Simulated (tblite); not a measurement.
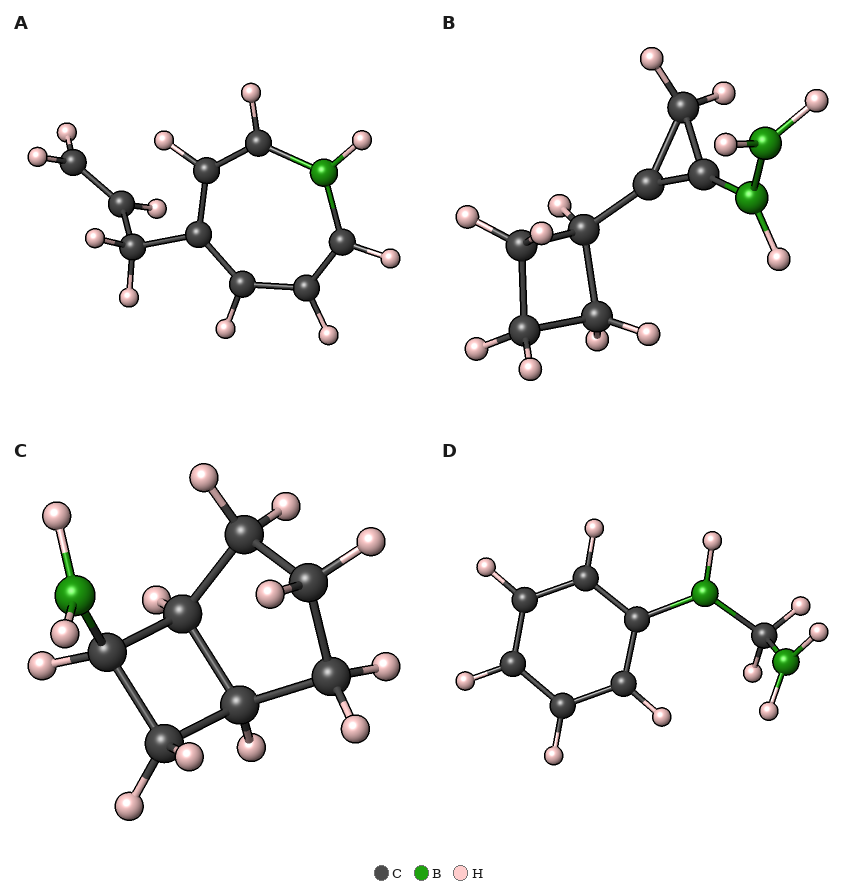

The picture comes from a calculation with tblite.

Match each picture to its SMILES.
(1) BBC1=C(C2CCC2)C1
(2) B[C@@H]1C[C@@H]2CCC[C@@H]21
(3) BCBc1ccccc1
(4) C=CCC1=CC=CBC=C1

A is (4), B is (1), C is (2), D is (3).

Cost: 4 timed runs behind this (inputs of 19 to 21 atoms) took 0.53 to 0.86 s of wall time each, on one thread of Arm Neoverse V1 or Arm Neoverse V2. The hosts were shared with other jobs, which can slow a run.
